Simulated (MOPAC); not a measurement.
# PM6-D3H4 run of C3H8ClGa (SMILES C[CH2][Ga]([CH3])[Cl])

What is the adiabatic ionisation energy of C3H8ClGa at PM6-D3H4? 

The results are computed with MOPAC 23.2.5.

1 further run of the same task is left out (set aside as unsound or not needed).

## Step 1: The molecule

C3H8ClGa has 13 atoms, charge 0, and is taken as a singlet. SMILES: `C[CH2][Ga]([CH3])[Cl]`. All atoms were displaced at random from a relaxed shape. The run starts from this shape.

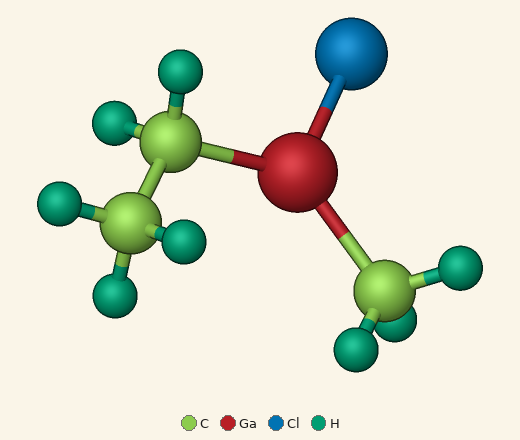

The structure, seen from a chosen angle (carbon green, gallium red, chlorine blue, hydrogen teal).

## Step 2: A geometry optimisation at PM6-D3H4

mol.mop reads:

```
PM6-D3H4 MULLIK DISP GNORM=0.01 CYCLES=300 PRECISE EF AUX(PRECISION=9) THREADS=1
C3H8ClGa

C     -1.305839 +1     1.082036 +1     0.827188 +1
C      0.001467 +1     1.373529 +1     0.096019 +1
Ga     0.967172 +1    -0.191181 +1    -0.549300 +1
C      0.563471 +1    -2.107139 +1    -0.485172 +1
Cl     2.824379 +1     0.276867 +1    -1.570266 +1
H     -1.823332 +1     1.978049 +1     1.169257 +1
H     -1.165065 +1     0.430613 +1     1.699377 +1
H     -2.060836 +1     0.559598 +1     0.181447 +1
H      0.669484 +1     1.932472 +1     0.770712 +1
H     -0.173645 +1     2.054679 +1    -0.751127 +1
H      0.543283 +1    -2.512259 +1    -1.474555 +1
H     -0.371526 +1    -2.323219 +1     0.004961 +1
H      1.384248 +1    -2.630072 +1     0.060915 +1
```

Command:

```bash
$ mopac mol.mop
```

mol.out:

```text
MOPAC v23.2.5
PM6-D3H4 CALCULATION RESULTS
[...]
 *  GNORM      - EXIT WHEN GRADIENT NORM DROPS BELOW 0.010
[...]
           Empirical Formula: C3 H8 Ga Cl  =    13 atoms
      MOLECULAR POINT GROUP   :   Cs
[...]
 CYCLE:     1 TIME:   0.012 TIME LEFT:  2.00D  GRAD.:    68.773 HEAT: -35.27241
[...]
 CYCLE:    85 TIME:   0.004 TIME LEFT:  2.00D  GRAD.:     0.004 HEAT: -38.54649
[...]
     SCF FIELD WAS ACHIEVED
[...]
                              SUM =        -38.54649 KCAL/MOL = FINAL HEAT OF FORMATION
          TOTAL ENERGY            =       -792.18961 EV
          ELECTRONIC ENERGY       =      -2712.22269 EV
          CORE-CORE REPULSION     =       1920.03308 EV
          COSMO AREA              =        148.23 SQUARE ANGSTROMS
          COSMO VOLUME            =        140.15 CUBIC ANGSTROMS
          GRADIENT NORM           =          0.00384          =       0.00107 PER ATOM
          IONIZATION POTENTIAL    =         10.261897 EV
          HOMO LUMO ENERGIES (EV) =        -10.262 -0.061
          NO. OF FILLED LEVELS    =         15
          MOLECULAR WEIGHT        =        149.2842         POINT GROUP:  Cs
[...]
              NET ATOMIC CHARGES AND DIPOLE CONTRIBUTIONS
  ATOM NO.   TYPE          CHARGE      No. of ELECS.   s-Pop       p-Pop       d-Pop
    1          C          -0.436727        4.4367     1.08609     3.35064
    2          C          -0.292747        4.2927     1.08973     3.20302
    3         Ga           0.213070        2.7869     1.27288     1.51405
    4          C          -0.529283        4.5293     1.09184     3.43744
    5         Cl          -0.251972        7.2520     1.99373     5.25605     0.00218
    6          H           0.149718        0.8503     0.85028
    7          H           0.150662        0.8493     0.84934
    8          H           0.150632        0.8494     0.84937
    9          H           0.159050        0.8410     0.84095
   10          H           0.159056        0.8409     0.84094
   11          H           0.178423        0.8216     0.82158
   12          H           0.171697        0.8283     0.82830
[...]
 DIPOLE           X         Y         Z       TOTAL
 POINT-CHG.    -3.061    -0.451     1.693     3.527
 HYBRID         0.398    -0.026    -0.225     0.458
 SUM           -2.663    -0.477     1.468     3.078
[...]
 * JOB ENDED NORMALLY *
[...]
```

Run time: 0.6 s. Hardware: 1 thread of AMD EPYC 7R43 (Zen 3), shared host.

Step by step:

| step | energy from the first frame kept (eV) | largest force (eV/Å) |
| --- | --- | --- |
| 0 | 0.0000 | 1.4452 |
| 4 | -0.1308 | 0.2269 |
| 8 | -0.1395 | 0.0530 |
| 12 | -0.1403 | 0.0283 |
| 16 | -0.1408 | 0.0251 |
| 20 | -0.1413 | 0.0218 |
| 24 | -0.1417 | 0.0201 |
| 28 | -0.1419 | 0.0097 |
| 32 | -0.1419 | 0.0045 |
| 36 | -0.1420 | 0.0034 |
| 40 | -0.1420 | 0.0013 |
| 44 | -0.1420 | 0.0017 |
| 48 | -0.1420 | 0.0005 |
| 52 | -0.1420 | 0.0010 |
| 56 | -0.1420 | 0.0006 |
| 60 | -0.1420 | 0.0003 |
| 64 | -0.1420 | 0.0005 |
| 68 | -0.1420 | 0.0011 |
| 72 | -0.1420 | 0.0004 |
| 76 | -0.1420 | 0.0008 |
| 80 | -0.1420 | 0.0006 |
| 84 | -0.1420 | 0.0001 |

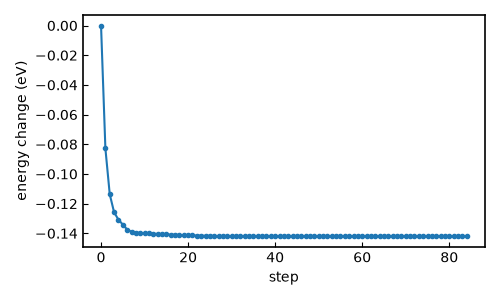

Energy along the run.

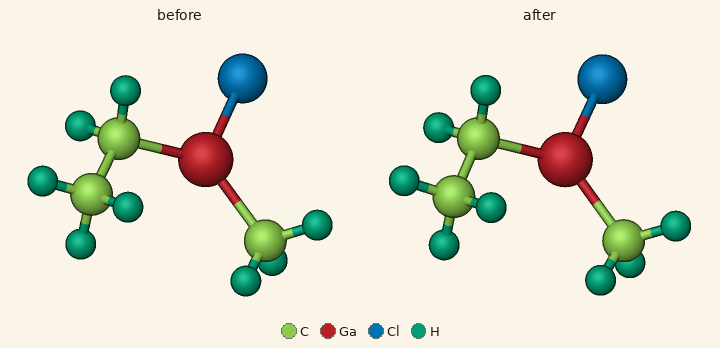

Before and after, at one scale.

After the run. Bond lengths: C1–C2 1.523 Å, C2–Ga3 1.954 Å, Ga3–C4 1.945 Å, Ga3–Cl5 2.152 Å, C1–H6 1.119 Å, C1–H7 1.115 Å, C1–H8 1.115 Å, C2–H9 1.124 Å, C2–H10 1.124 Å, C4–H11 1.119 Å, C4–H12 1.116 Å, C4–H13 1.119 Å. Some angles: C1–C2–Ga3 112.8°, C2–Ga3–C4 131.1°, C2–Ga3–Cl5 114.4°, C4–Ga3–Cl5 114.6°, C1–C2–H9 109.8°, C1–C2–H10 109.8°, Ga3–C2–H9 108.2°, Ga3–C2–H10 108.2°, C2–C1–H6 108.6°, C2–C1–H7 112.0°.

## Step 3: The doublet cation: a structure relaxation at PM6-D3H4

job.mop reads:

```
DISP UHF DOUBLET CYCLES=300 CHARGE=1 GNORM=0.05 PM6-D3H4 THREADS=1 AUX(PRECISION=6)
C3H8ClGa, PM6-D3H4

C     -1.293945 +1     1.021718 +1     0.807813 +1
C      0.006709 +1     1.384184 +1     0.102746 +1
Ga     0.971774 +1    -0.181277 +1    -0.559019 +1
C      0.549513 +1    -2.077577 +1    -0.463585 +1
Cl     2.819194 +1     0.274629 +1    -1.565128 +1
H     -1.785832 +1     1.963982 +1     1.156282 +1
H     -1.118350 +1     0.380959 +1     1.703373 +1
H     -2.006434 +1     0.500518 +1     0.126535 +1
H      0.681425 +1     1.939336 +1     0.809669 +1
H     -0.208249 +1     2.058741 +1    -0.770147 +1
H      0.494678 +1    -2.506230 +1    -1.495820 +1
H     -0.427690 +1    -2.231066 +1     0.053507 +1
H      1.354563 +1    -2.616093 +1     0.097108 +1
```

Command:

```bash
$ mopac job.mop
```

job.out:

```text
MOPAC v23.2.5
PM6-D3H4 CALCULATION RESULTS
[...]
 *  GNORM      - EXIT WHEN GRADIENT NORM DROPS BELOW 0.050
[...]
           Empirical Formula: C3 H8 Ga Cl  =    13 atoms
      MOLECULAR POINT GROUP   :   Cs
[...]
 CYCLE:     1 TIME:   0.074 TIME LEFT:  2.00D  GRAD.:    95.394 HEAT:  193.1820
[...]
 CYCLE:    60 TIME:   0.004 TIME LEFT:  2.00D  GRAD.:     0.047 HEAT:  179.4185
[...]
     SCF FIELD WAS ACHIEVED
[...]
                              SUM =        179.41850 KCAL/MOL = FINAL HEAT OF FORMATION
          TOTAL ENERGY            =       -782.69188 EV
          ELECTRONIC ENERGY       =      -2713.26459 EV
          CORE-CORE REPULSION     =       1930.57271 EV
          COSMO AREA              =        147.61 SQUARE ANGSTROMS
          COSMO VOLUME            =        139.76 CUBIC ANGSTROMS
          GRADIENT NORM           =          0.04698          =       0.01303 PER ATOM
          IONIZATION POTENTIAL    =         14.980222 EV
          ALPHA SOMO LUMO (EV)    =        -14.980 -5.787
          BETA  SOMO LUMO (EV)    =        -16.125 -8.045
          NO. OF ALPHA ELECTRONS  =         15
          NO. OF BETA  ELECTRONS  =         14
          MOLECULAR WEIGHT        =        149.2842         POINT GROUP:  Cs
[...]
              NET ATOMIC CHARGES AND DIPOLE CONTRIBUTIONS
  ATOM NO.   TYPE          CHARGE      No. of ELECS.   s-Pop       p-Pop       d-Pop
    1          C          -0.503778        4.5038     1.09462     3.40915
    2          C          -0.145384        4.1454     1.15745     2.98793
    3         Ga           0.327760        2.6722     1.32043     1.35181
    4          C          -0.435310        4.4353     1.10770     3.32761
    5         Cl           0.070615        6.9294     1.99424     4.93222     0.00293
    6          H           0.248939        0.7511     0.75106
    7          H           0.202867        0.7971     0.79713
    8          H           0.203272        0.7967     0.79673
    9          H           0.191262        0.8087     0.80874
   10          H           0.191185        0.8088     0.80881
   11          H           0.220953        0.7790     0.77905
   12          H           0.207022        0.7930     0.79298
[...]
 DIPOLE           X         Y         Z       TOTAL
 POINT-CHG.    -4.023    -0.400     2.301     4.651
 HYBRID         0.378     0.675    -0.163     0.791
 SUM           -3.645     0.275     2.138     4.234
[...]
                    (S**2)  =    0.760147
[...]
 * JOB ENDED NORMALLY *
[...]
```

Run time: 0.5 s. Hardware: 1 thread of AMD EPYC 7R43 (Zen 3), shared host.

Steps, from the record of the run:

| step | energy from the first frame kept (eV) | largest force (eV/Å) |
| --- | --- | --- |
| 0 | 0.0000 | 2.7023 |
| 3 | -0.3543 | 1.5700 |
| 6 | -0.4481 | 0.6748 |
| 9 | -0.4878 | 0.3726 |
| 12 | -0.5301 | 0.2977 |
| 15 | -0.5708 | 0.1724 |
| 18 | -0.5810 | 0.1237 |
| 21 | -0.5861 | 0.0959 |
| 24 | -0.5900 | 0.0805 |
| 27 | -0.5942 | 0.0522 |
| 30 | -0.5955 | 0.0456 |
| 33 | -0.5963 | 0.0180 |
| 36 | -0.5965 | 0.0178 |
| 39 | -0.5967 | 0.0069 |
| 42 | -0.5968 | 0.0141 |
| 45 | -0.5968 | 0.0051 |
| 48 | -0.5968 | 0.0061 |
| 51 | -0.5968 | 0.0033 |
| 54 | -0.5968 | 0.0021 |
| 57 | -0.5968 | 0.0014 |
| 59 | -0.5968 | 0.0013 |

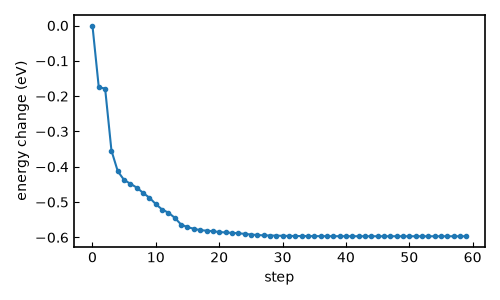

Energy along the run.

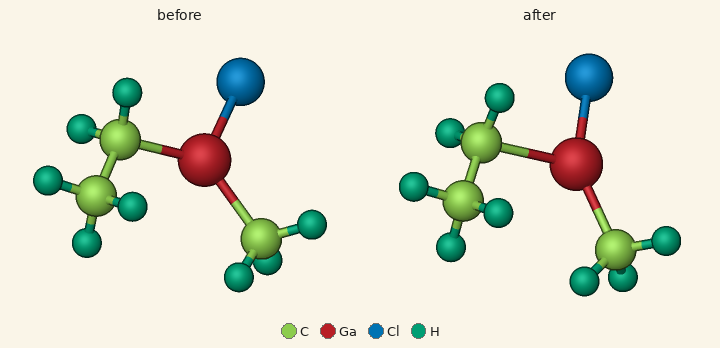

Before and after, at one scale.

After the run. Bond lengths: C1–C2 1.460 Å, C2–Ga3 2.218 Å, Ga3–C4 1.926 Å, Ga3–Cl5 2.063 Å, C1–H6 1.151 Å, C1–H7 1.122 Å, C1–H8 1.122 Å, C2–H9 1.119 Å, C2–H10 1.119 Å, C4–H11 1.132 Å, C4–H12 1.122 Å, C4–H13 1.132 Å. Some angles: C1–C2–Ga3 108.9°, C2–Ga3–C4 115.2°, C2–Ga3–Cl5 101.4°, C4–Ga3–Cl5 143.3°, C1–C2–H9 116.4°, C1–C2–H10 116.3°, Ga3–C2–H9 96.6°, Ga3–C2–H10 97.0°, C2–C1–H6 105.5°, C2–C1–H7 115.3°.

## Step 4: Results

At PM6-D3H4:

| quantity | value |
| --- | --- |
| run 1, PM6-D3H4: total energy at the end | -29.11243 Eh |
| run 1, PM6-D3H4: dipole moment | 3.08 D |
| run 1, PM6-D3H4: HOMO energy | -10.26 eV |
| run 1, PM6-D3H4: LUMO energy | -0.06 eV |
| run 1, PM6-D3H4: HOMO–LUMO gap | 10.20 eV |
| run 1, PM6-D3H4: dispersion energy | -5.04 kJ/mol |
| run 1, PM6-D3H4: heat of formation | -38.5 kcal/mol |
| doublet cation: total energy at the end | -28.76340 Eh |
| doublet cation: HOMO energy (over α and β) | -14.98 eV |
| doublet cation: LUMO energy (over α and β) | -8.04 eV |
| doublet cation: dispersion energy | -5.36 kJ/mol |
| doublet cation: heat of formation | 179.4 kcal/mol |
| doublet cation: ⟨S²⟩ | 0.760 |
| adiabatic ionisation energy (to the doublet cation, no zero-point term) | 9.452 eV |

**Reading.** The adiabatic ionisation energy (to the doublet cation, no zero-point term) is 9.45 eV (912 kJ/mol). The optimisation (run 1, PM6-D3H4) took 84 steps and changed the energy by -0.142 eV. Mulliken charges (run 1, PM6-D3H4) run from -0.68 on C4 to +0.27 on Ga3. The optimisation (doublet cation) took 59 steps and changed the energy by -0.597 eV.
